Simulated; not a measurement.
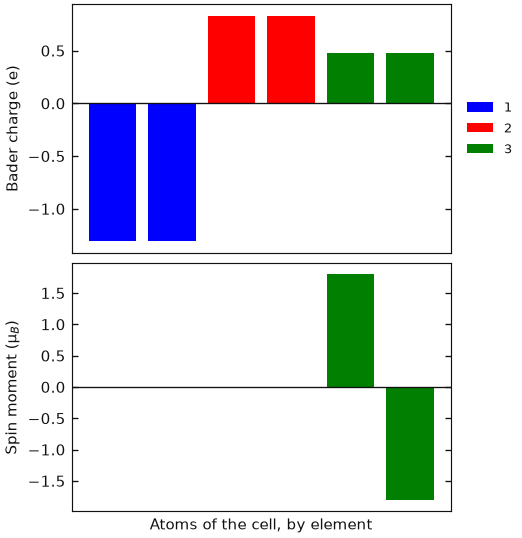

Bader charges of the atoms (positive: electrons lost), with their spin moments below.

Structure: NaCoS, space group P4/nmm, 6 atoms in the cell.

DFT with r2SCAN, PAW plane waves, spin-polarised, 5×5×3 k mesh.

### Which number is which element?

1 is S; 2 is Na; 3 is Co. The Bader charges are Na +0.83 e, Co +0.47 e and S −1.31 e.

This magnetic state lies 45 meV an atom above the lowest one found. The structure was built from a prototype or by substitution, so it need not be a known phase.

The run behind this (6 atoms in its input) took 1.8 min (wall time) on one thread (processor not recorded). The program was a development build.
